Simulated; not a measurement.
```yaml
atoms:
  - { symbol: Cd, position_ang: [0.0006, 0.0054, -0.6002] }
  - { symbol: C, position_ang: [-0.0034, -0.0146, 1.4993] }
  - { symbol: H, position_ang: [0.7779, 0.6658, 1.8905] }
  - { symbol: H, position_ang: [0.1970, -1.0390, 1.8695] }
  - { symbol: H, position_ang: [-0.9890, 0.3164, 1.8807] }
  - { symbol: C, position_ang: [0.0056, 0.0261, -2.6821] }
  - { symbol: N, position_ang: [0.0113, 0.0399, -3.8578] }
```

Geometry: PBE-D4/def2-SVP; core potentials replace the inner electrons of Cd.

These are results of an electronic-structure code, RKS PBE0-D4/def2-TZVP, not measurements.

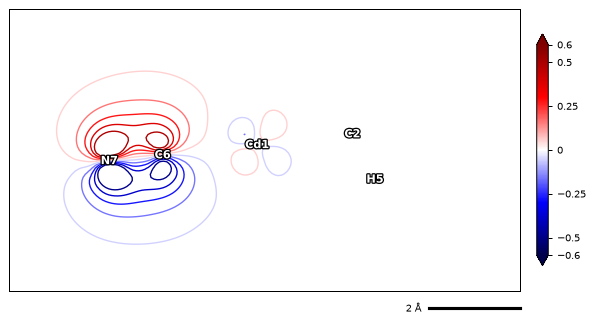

C2H3CdN (CdMe(CN)). The HOMO−1 on the plane of atoms Cd1, C2 and H5 (values in Å⁻³ᐟ²; the overall sign is arbitrary).

Where does this orbital lie, and at what energy?

By Hirshfeld shares it lies mainly on N7 (about 55 %) and C6 (about 45 %); π-bonding across N7–C6. It is one of a degenerate set, so its orientation is arbitrary. Its energy is −9.17 eV.

Timing: the PBE0-D4/def2-TZVP single point behind this (7 atoms in its input) took 1.3 s of wall time on 4 threads of Arm Neoverse V2. Command: `dft run in.yaml --threads 4 --pin off --events-out ev --progress --plain --max-ram 3916MiB`. The host was shared, and the program was a development build.
